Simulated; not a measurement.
The input:

```
crystal:
  lattice:
    - [3.7718469019, 0.0, 0.0]
    - [0.0, 3.7718469019, 0.0]
    - [0.0, 0.0, 4.6796603657]
  atoms:
    - { symbol: Hg, position: [0.5, 0.5, 0.0] }
    - { symbol: Ru, position: [0.0, 0.0, 0.0] }
    - { symbol: Ir, position: [0.0, 0.0, 0.5] }
basis:
  ecutwfc: 420
kpoints:
  mp_grid: { grid: [12, 12, 10] }
  band_path:
    path:
      - [[0.0, 0.0, 0.0], [0.0, 0.5, 0.0], [0.5, 0.5, 0.0], [0.0, 0.0, 0.0], [0.0, 0.0, 0.5], [0.0, 0.5, 0.5], [0.5, 0.5, 0.5], [0.0, 0.0, 0.5]]
      - [[0.0, 0.5, 0.0], [0.0, 0.5, 0.5]]
      - [[0.5, 0.5, 0.0], [0.5, 0.5, 0.5]]
    npoints: 14
hamiltonian:
  xc: pbe
scf:
  occupations: { method: gaussian, width: 0.1 }
  n_extra_bands: 7
output:
  forces: true
  stress: true
  eigenvalues: true
  populations: true
  dos: { projected: true, de: 0.02, nscf_kmesh: { grid: [15, 15, 12] } }
  bader: true
  write_density: true
  write_potential: true
  elf: true
  volumetric_format: npy
```

Command:
```bash
dft run input.yaml --threads 1 --pin off --max-ram 2560MiB --backend cpu --events-out ev --progress --plain --runs-dir out
```

What will the band structure and density of states look like? The path is Γ–X–M–Γ–Z–R–A–Z|X–R|M–A.

A metal: 5 bands cross the Fermi level along this path. Bands cross the Fermi level on every line of the path. At Z the nearest levels lie 0.47 eV below and 0.71 eV above the Fermi level. The density of states at the Fermi level isn't well fixed here: it changes fast, and within 0.3 eV it runs from 2.8 to 6.7 per eV and cell.

The structure is an invented one, so it need not be a known or stable phase. Spin-orbit coupling is left out, which matters for Hg and Ir. The run has no spin polarisation, and a density of states this high at the Fermi level may favour a magnetic state.

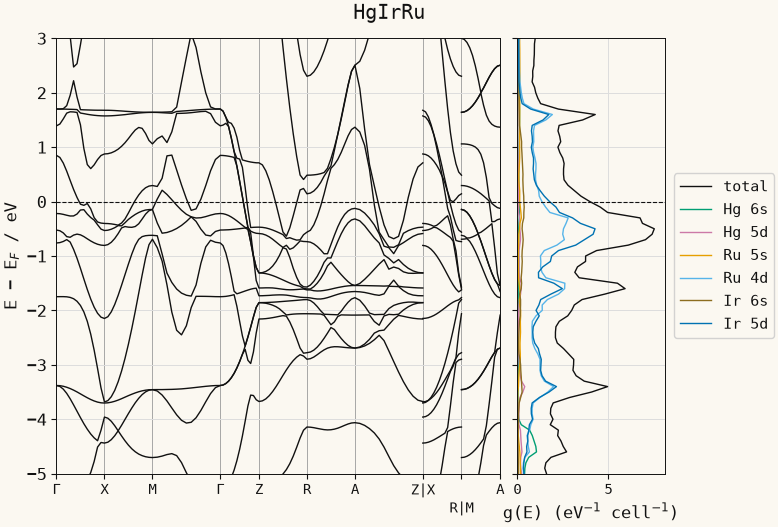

Band structure and density of states. Energies are counted from the Fermi level. The partial curves are projected on Löwdin-orthogonalised atomic shells.

Run time: the PBE single point behind this (3 atoms in its input) took 70 s of wall time on one thread of Arm Neoverse V1, with a peak memory of 0.63 GiB. The host was shared, and the program was a development build.
